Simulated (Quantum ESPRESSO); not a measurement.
# Gap and tunnelling decay at a withheld lattice constant: BP, zinc blende or diamond type

How the rows were computed: Quantum ESPRESSO 7.5 (pw.x, pwcond.x with ikind = 0), PBE, GBRV ultrasoft, cubic crystals. κ is the slowest decay along [001] at mid-gap among three points across the current.

| a (Å) | gap on the mesh (eV) | κ (1/Å) |
| --- | --- | --- |
| 4.277 | 0.969 | 0.160 |
| 4.413 | 1.125 | 0.171 |
| 4.550 | 1.260 | 0.181 |
| 4.823 | 1.484 | 0.200 |

To predict: What are gap and κ at a = 4.686 Å?

**Fit.** A line through the rows at 4.550 and 4.823 Å gives a gap of 1.260 + 0.498 × (1.484 − 1.260) = 1.37 eV and κ = 0.190 1/Å. The two-band model κ = 0.5123 √(m* E_g/4) needs m* = 0.396 at 4.550 Å; with that mass and the new gap, κ = 0.189 1/Å.

**Check.** The gap is 1.379 eV and κ = 0.191 1/Å. The line misses the gap by −0.007 eV and κ by −0.3 %; the two-band estimate misses κ by −1.1 %.

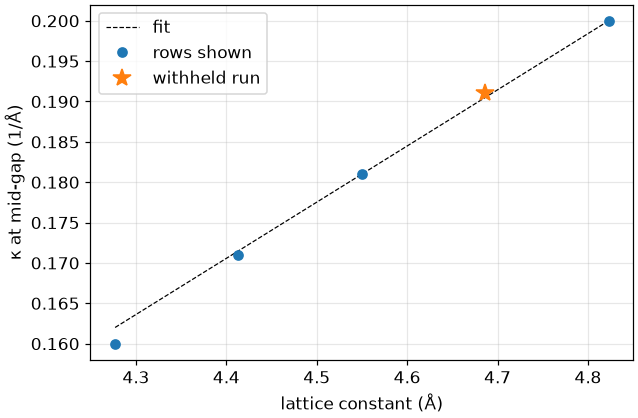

The rows shown, the fit and the withheld run.

**Limits.** The structure type is imposed. Local and semilocal gaps and decay constants are too small; no spin-orbit coupling. For an indirect gap m* is a fitting number alone.

Wall times in the study that this comes from, which may hold more runs than are used here (PBE, BP, 4 atoms), all on 4 MPI ranks of Intel Xeon at 2.70GHz, shared host:

| program | run | k-mesh | cutoff | runs | wall time |
| --- | --- | --- | --- | --- | --- |
| Quantum ESPRESSO's pw.x | SCF | 8×8×6 | 40 Ry | 5 | 6.5 to 8.9 s each |
| Quantum ESPRESSO's pwcond.x | complex bands | – | – | 5 | 46 to 86 s each |

Each time is that of one step. Some steps read the files of earlier runs, which need not all be listed here.
